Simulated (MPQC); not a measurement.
**AlBH4 (SMILES [BH2][AlH2]) at 5 levels**

Wanted: a comparison of 5 runs (HF/STO-3G, HF/3-21G, HF/def2-SVP, PBE0/6-31G**, PBE0/def2-SVP) of AlBH4. 

The results are computed with MPQC 2.3.1.

1 further run of the same task is left out (it didn't finish).

## Step 1: Starting point

AlBH4: 6 atoms, total charge 0, spin state singlet. SMILES: `[BH2][AlH2]`. Geometry: a GFN2-xTB relaxation, a rough one for these elements and not checked as a minimum.

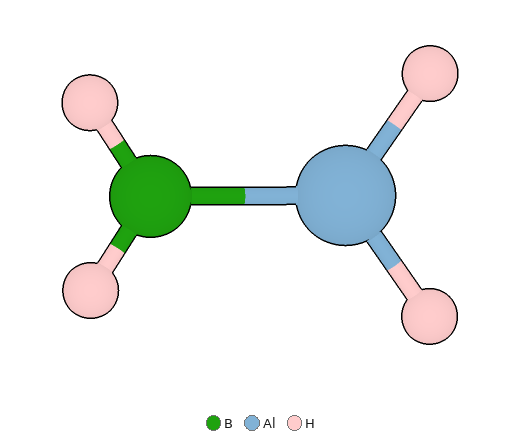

Viewed from a chosen angle; boron green, aluminium light blue, hydrogen pink.

## Step 2: Energy and gradient at HF/STO-3G (run 1)

File run.in:

```
% AlBH4
molecule<Molecule>: (
   symmetry = c1
   unit = bohr
   { atoms geometry } = {
      B  [ -0.05580361    -2.13176225     0.07415285 ]
      Al [ 0.04491879     1.80827893    -0.06374046 ]
      H  [ -1.62694081    -3.27483868     1.16832318 ]
      H  [ 1.45748907    -3.42425933    -0.93195623 ]
      H  [ 2.02280064     3.40927380    -1.57170412 ]
      H  [ -1.84248297     3.61332643     1.32492478 ]
   }
)
basis<GaussianBasisSet>: (
   name = "STO-3G"
   molecule = $:molecule
   basisdir = "."
   puream = yes
)
mpqc: (
   checkpoint = no
   savestate = no
   restart = no
   do_energy = yes
   do_gradient = yes
   optimize = no
   mole<CLHF>: (
      molecule = $:molecule
      basis = $:basis
      total_charge = 0
      memory = 1000000000
      print_evals = yes
      print_npa = yes
      maxiter = 120
      value_accuracy = 1e-08
      guess_wavefunction<CLHF>: (
         molecule = $:molecule
         total_charge = 0
         memory = 1000000000
         value_accuracy = 1e-3
         basis<GaussianBasisSet>: (
            name = "STO-3G"
            molecule = $:molecule
         )
      )
   )
)
```

The basis set STO-3G is read from a file made from the Basis Set Exchange's data (not shown).

The run is started by

```sh
mpqc run.in > run.out
```

The program printed:

```text
MPQC: Massively Parallel Quantum Chemistry
[...]
      CLSCF::init: total charge = 0
[...]
      nbasis = 18
[...]
      iter     1 energy = -265.2090645351 delta = 4.39080e-01
[...]
  LUMO is    12   A =   0.219897
  total scf energy = -265.6458295276
[...]
Value of the MolecularEnergy: -265.6458295276
  Gradient of the MolecularEnergy:
      1   -0.0002862882
      2   -0.0053311081
      3    0.0000685693
      4   -0.0009943939
      5   -0.0362164825
      6    0.0013023903
      7   -0.0070735189
      8   -0.0067577448
      9    0.0052029211
     10    0.0068464393
     11   -0.0074249566
     12   -0.0046185730
[...]
      symmetry = c1
[...]
```

Wall time 0.16 s (1 thread of Arm Neoverse V2, shared host).

## Step 3: Energy and forces at HF/3-21G (run 2)

File run.in:

```
molecule<Molecule>: (
  symmetry = c1
  unit = angstrom
  { atoms geometry } = {
    B  [ -0.029530    -1.128080     0.039240 ]
    Al [ 0.023770     0.956900    -0.033730 ]
    H  [ -0.860940    -1.732970     0.618250 ]
    H  [ 0.771270    -1.812040    -0.493170 ]
    H  [ 1.070420     1.804110    -0.831710 ]
    H  [ -0.975000     1.912090     0.701120 ]
  }
)
basis<GaussianBasisSet>: (
  name = "3-21G"
  molecule = $:molecule
  basisdir = "."
  puream = yes
)
mpqc: (
  checkpoint = no
  savestate = no
  restart = no
  do_energy = yes
  do_gradient = yes
  optimize = no
  mole<CLHF>: (
    molecule = $:molecule
    basis = $:basis
    total_charge = 0
    memory = 1000000000
    print_evals = yes
    print_npa = yes
    maxiter = 120
    value_accuracy = 1e-08
    guess_wavefunction<ExtendedHuckelWfn>: (
      molecule = $:molecule
      total_charge = 0
      multiplicity = 1
      basis<GaussianBasisSet>: (
        name = "STO-3G"
        molecule = $:molecule
      )
    )
  )
)
```

The basis set 3-21G is read from a file made from the Basis Set Exchange's data (not shown).

The run is started by

```sh
mpqc run.in > run.out
```

The program printed:

```text
MPQC: Massively Parallel Quantum Chemistry
[...]
  CLSCF::init: total charge = 0
[...]
  nbasis = 30
[...]
  iter     1 energy = -216.4051795470 delta = 2.07411e-01
[...]
  LUMO is    12   A =   0.000695
  total scf energy = -267.3712321803
[...]
Value of the MolecularEnergy: -267.3712321803
  Gradient of the MolecularEnergy:
      1    0.0003769741
      2    0.0179123934
      3   -0.0007113844
      4   -0.0003609877
      5   -0.0143463684
      6    0.0005291902
      7    0.0058485495
      8    0.0018487306
      9   -0.0037759426
     10   -0.0056702688
     11    0.0024007028
     12    0.0036858303
[...]
      symmetry = c1
[...]
```

It took 0.58 s on 1 thread of Arm Neoverse V2, shared host.

Runs 3 to 4 aren't shown in full; the table further down has their settings and results.

## Step 4: Energy and gradient at PBE0/def2-SVP (run 5)

File input.in:

```
% emacs should use -*- KeyVal -*- mode
molecule<Molecule>: (
  symmetry = c1
  unit = bohr
  { atoms geometry } = {
    B  [ -0.05580361    -2.13176225     0.07415285 ]
    Al [ 0.04491879     1.80827893    -0.06374046 ]
    H  [ -1.62694081    -3.27483868     1.16832318 ]
    H  [ 1.45748907    -3.42425933    -0.93195623 ]
    H  [ 2.02280064     3.40927380    -1.57170412 ]
    H  [ -1.84248297     3.61332643     1.32492478 ]
  }
)
basis<GaussianBasisSet>: (
  name = "def2-SVP"
  molecule = $:molecule
  basisdir = "."
  puream = yes
)
mpqc: (
  checkpoint = no
  savestate = no
  restart = no
  do_energy = yes
  do_gradient = yes
  optimize = no
  mole<CLKS>: (
    molecule = $:molecule
    basis = $:basis
    total_charge = 0
    memory = 1000000000
    print_evals = yes
    print_npa = yes
    maxiter = 120
    value_accuracy = 1e-08
    functional<SumDenFunctional>: (
      a0 = 0.25
      coefs = [ 0.75 1 ]
      funcs: [ <PBEXFunctional>: () <PBECFunctional>: () ]
    )
    integrator<RadialAngularIntegrator>: ( grid = xfine )
    guess_wavefunction<ExtendedHuckelWfn>: (
      molecule = $:molecule
      total_charge = 0
      multiplicity = 1
      basis<GaussianBasisSet>: (
        name = "STO-3G"
        molecule = $:molecule
      )
    )
  )
)
```

The basis set def2-SVP is read from a file made from the Basis Set Exchange's data (not shown).

The run is started by

```sh
mpqc input.in > input.out
```

The program printed:

```text
MPQC: Massively Parallel Quantum Chemistry
[...]
  CLSCF::init: total charge = 0
[...]
  nbasis = 52
[...]
  Integrated electron density error = 0.000381070083
  iter     1 energy = -218.6232300419 delta = 1.27615e-01
  Integrated electron density error = 0.000211999373
  iter     2 energy = -260.6426631863 delta = 2.29949e-01
[...]
  Integrated electron density error = 0.000000016864
  iter    16 energy = -269.3382515599 delta = 1.62850e-07
  Integrated electron density error = 0.000000016864
  iter    17 energy = -269.3382515599 delta = 7.75144e-08
  Integrated electron density error = 0.000000016867
  iter    18 energy = -269.3382515599 delta = 1.23933e-08
[...]
  LUMO is    12   A =  -0.117895
  total scf energy = -269.3382515599
[...]
  Integrated electron density error = 0.000000009654
  Total Gradient:
[...]
Value of the MolecularEnergy: -269.3382515599
  Gradient of the MolecularEnergy:
      1   -0.0000266351
      2    0.0009668899
      3   -0.0000941210
      4   -0.0003233696
      5   -0.0125319896
      6    0.0004675495
      7    0.0116880560
      8    0.0071247128
      9   -0.0078164320
     10   -0.0112517423
     11    0.0082194411
     12    0.0073145746
[...]
        symmetry = c1
[...]
```

Run time: 20 s. Hardware: 1 thread of Arm Neoverse V2, shared host; peak memory 0.18 GiB.

## Step 5: Overview of the runs

```
run                               level   starting guess  integration grid  energy (Eh)  HOMO energy (eV)  LUMO energy (eV)  HOMO–LUMO gap (eV)  wall time
  1                           HF/STO-3G           STO-3G                 –  -265.645830             -8.22              5.98               14.20     0.16 s
  2                            HF/3-21G    huckel STO-3G                 –  -267.371232            -10.54              0.02               10.56     0.58 s
  3                         HF/def2-SVP  MINI (Huzinaga)                 –  -268.762323            -10.60              0.07               10.68      2.2 s
  4  PBE0/6-31G** (spherical functions)           STO-3G             xfine  -269.422105             -7.64             -3.07                4.57       17 s
  5                       PBE0/def2-SVP    huckel STO-3G             xfine  -269.338252             -7.75             -3.21                4.54       20 s
```

## Step 6: Summary of results

| quantity | value |
| --- | --- |
| run 5: total energy | -269.33825 Eh |
| run 5: HOMO energy | -7.75 eV |
| run 5: LUMO energy | -3.21 eV |
| run 5: HOMO–LUMO gap | 4.54 eV |
| run 5: largest force on an atom | 0.811 eV/Å |

What this shows: The HOMO–LUMO gap runs from 4.54 eV (PBE0/def2-SVP) to 14.20 eV (HF/STO-3G). The two ends differ in method and basis. In run 1 the basis is minimal, so the values are rough. All runs together took 40 s, the longest 20 s.
